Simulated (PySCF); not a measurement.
**C6H14N2Si (SMILES CC[C@H]1CN([SiH3])N=C1C): density, localisation and related maps**

```xyz
23

C    -2.6220   -1.1725   -0.3829
C    -1.6835    0.0073   -0.6076
C    -0.5830    0.0748    0.4539
C     0.4606   -1.0483    0.3465
N     1.7365   -0.3432    0.2044
Si    3.2706   -1.0510   -0.1398
N     1.5466    0.9951    0.1662
C     0.3173    1.2926    0.3006
C    -0.1780    2.6915    0.3281
H    -3.1038   -1.0935    0.5898
H    -3.3954   -1.1946   -1.1476
H    -2.0783   -2.1139   -0.4176
H    -1.2250   -0.0653   -1.5971
H    -2.2628    0.9324   -0.5734
H    -1.0540    0.0902    1.4437
H     0.2922   -1.6807   -0.5305
H     0.4960   -1.6876    1.2321
H     3.4422   -2.1450    0.8234
H     3.3043   -1.6270   -1.4941
H     4.2261    0.0330    0.0130
H     0.6668    3.3732    0.3536
H    -0.7740    2.9042   -0.5594
H    -0.8040    2.8554    1.2048
```

Geometry: GFN2-xTB.

Computed with PBE0/pcSseg-1, SCF density, gas phase, non-relativistic (PySCF 2.14.0).

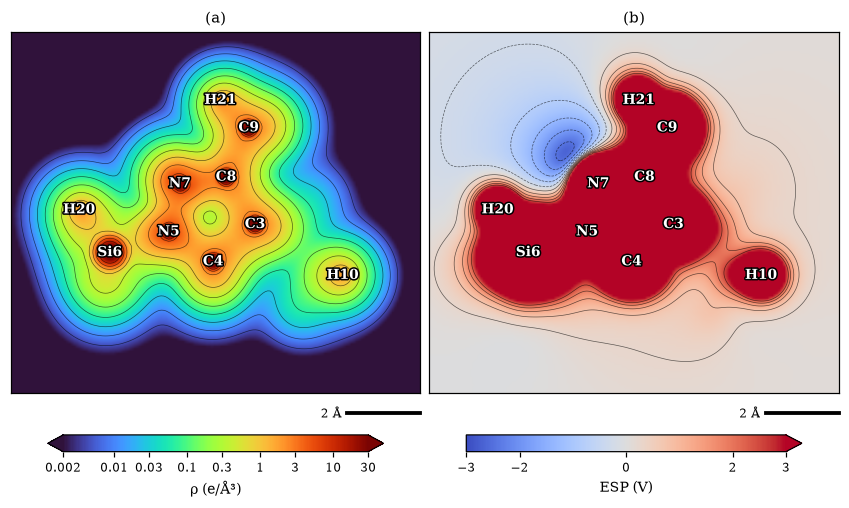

Figure 1. (a) total electron density; (b) molecular electrostatic potential on the plane of atoms C3, C4 and N5.

What do the fields say about this system?

- Atoms in the plane: C, N, Si and H.
- C–N (1.27 Å): ρ is about 2.8 e/Å³ halfway.
- N–N (1.35 Å): the density is about 2.4 e/Å³ at the midpoint.
- C–C (1.48 Å): ρ at the midpoint is about 1.8 e/Å³.
- Si–N (1.72 Å): ρ at the midpoint is about 1.1 e/Å³.
- C–H (1.09 Å): the density is about 2 e/Å³ at the midpoint.
- In this plane, outside the dense part of the molecule, the potential is most negative (−2.7 V) near N7.

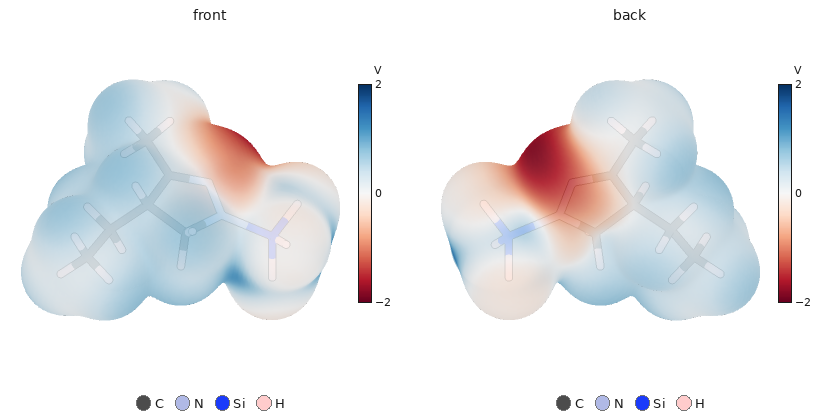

Figure 2. The molecular electrostatic potential painted on the density surface at 0.002 e/bohr³, seen from the front and from behind; red is negative and blue positive.

Describe the electrostatic potential map.

The most negative region (about −1.8 V, or −42 kcal/mol for a unit charge) lies over N7, the most positive (about +1.2 V, or +28 kcal/mol for a unit charge) over Si6. N7 is a likely acceptor of a hydrogen bond.

Time and hardware: the PBE0/pcSseg-1 NMR shielding run behind this (23 atoms in its input) took 2.9 min of wall time on one thread (processor not recorded).
